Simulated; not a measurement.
## Electronic structure of CH₇AlO₄ in real space

Input

```
crystal:
  periodic: [false, false, false]
  atoms:
    - {symbol: Al, position_ang: [-0.177463, -0.843914, 0.580451]}
    - {symbol: O, position_ang: [1.392583, -1.554221, 0.692306]}
    - {symbol: O, position_ang: [-1.146135, -1.233342, -0.782966]}
    - {symbol: O, position_ang: [-1.079725, -0.451490, 1.979403]}
    - {symbol: H, position_ang: [1.562160, 0.458184, -0.297937]}
    - {symbol: O, position_ang: [0.688261, 0.783245, -0.040990]}
    - {symbol: C, position_ang: [0.105877, 1.616706, -1.050391]}
    - {symbol: H, position_ang: [1.553617, -2.489282, 0.598243]}
    - {symbol: H, position_ang: [-2.083404, -1.376327, -0.666905]}
    - {symbol: H, position_ang: [-0.662784, -0.392127, 2.836220]}
    - {symbol: H, position_ang: [-0.813256, 2.016256, -0.628380]}
    - {symbol: H, position_ang: [0.788743, 2.434978, -1.279385]}
    - {symbol: H, position_ang: [-0.128373, 1.031334, -1.939370]}
basis:
  gaussian: {orbitals: def2-TZVPP}
hamiltonian: {xc: pbe0, dispersion: d4}
output: {orbitals: {seedname: orbitals}}
```

Command:

```sh
dft run in.yaml --threads 8 --pin off --events-out ev --progress --plain --max-ram 19148MiB
```

The reactant side of a reaction path; geometry: PBE0-D4/def2-TZVP.

The calculation used RKS PBE0-D4/def2-TZVPP.

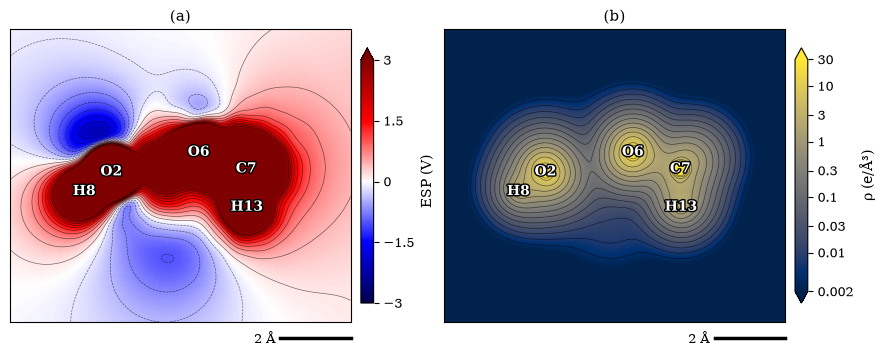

Figure 1. (a) molecular electrostatic potential; (b) electron density on the plane of atoms O6, C7 and H13.

### Read the bonding off the picture.

- Atoms in the plane: O, C and H.
- C–O (1.43 Å): ρ at the midpoint is about 1.9 e/Å³, with its minimum of 1.6 e/Å³ about 0.5 Å from C.
- O–H (0.95 Å): ρ is about 3.8 e/Å³ halfway.
- C–H (1.09 Å): ρ is about 2.1 e/Å³ halfway.
- In this plane, outside the dense part of the molecule, the potential is most negative (−2.1 V) near O2.

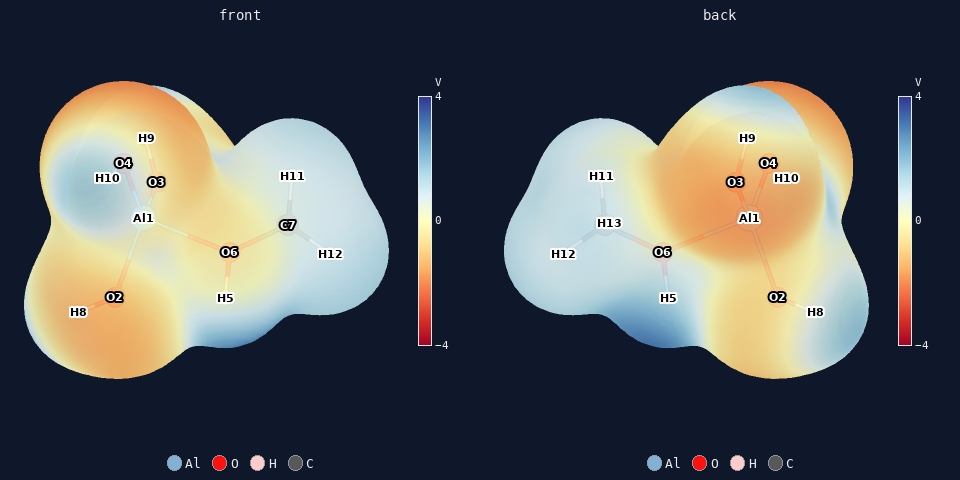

Figure 2. The molecular electrostatic potential painted on the density surface at 0.002 e/bohr³, seen from the front and from behind; the colour scale runs from red (negative) to blue (positive).

### Which sites attract a positive test charge, and which a negative one?

A positive charge is drawn to the negative regions and a negative charge to the positive ones. The most negative region (about −1.9 V) lies over O4, the most positive (about +3.0 V) over H5. O4 is a likely acceptor of a hydrogen bond.

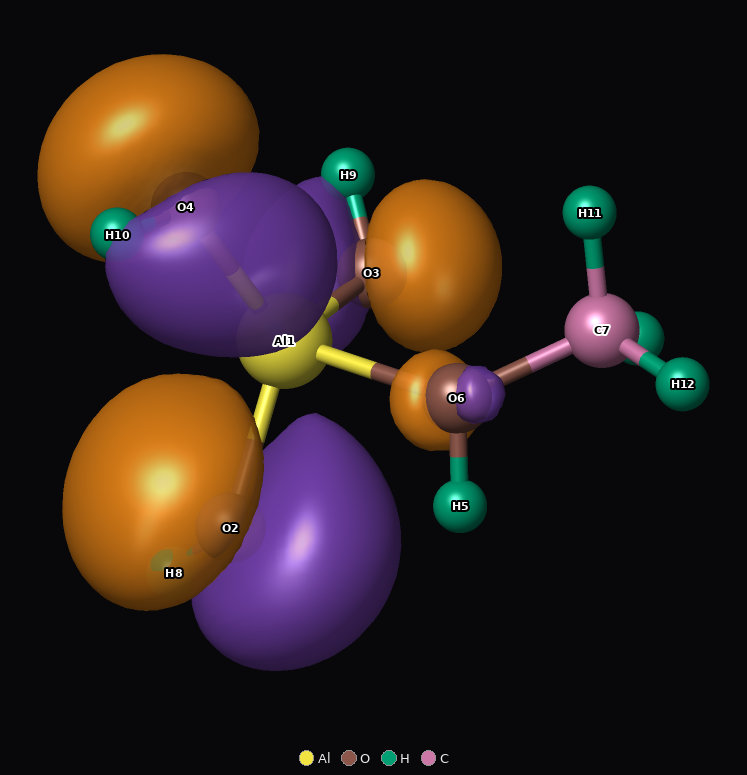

Figure 3. The HOMO−1 at ±0.08 Å⁻³ᐟ² (orange and purple are the two phases), seen at a tilt.

### Describe this orbital and give its energy.

It lies mainly on O2 (about 40 %), O4 (about 35 %) and O3 (about 10 %); largely a combination of lone pairs on O2, O4 and O3. Its energy is −8.26 eV.

Cost: the PBE0-D4/def2-TZVPP run behind this (13 atoms in its input) took 1.9 s of wall time on 8 threads of Arm Neoverse V2. The host was shared, so the time is rough. The program was a development build.
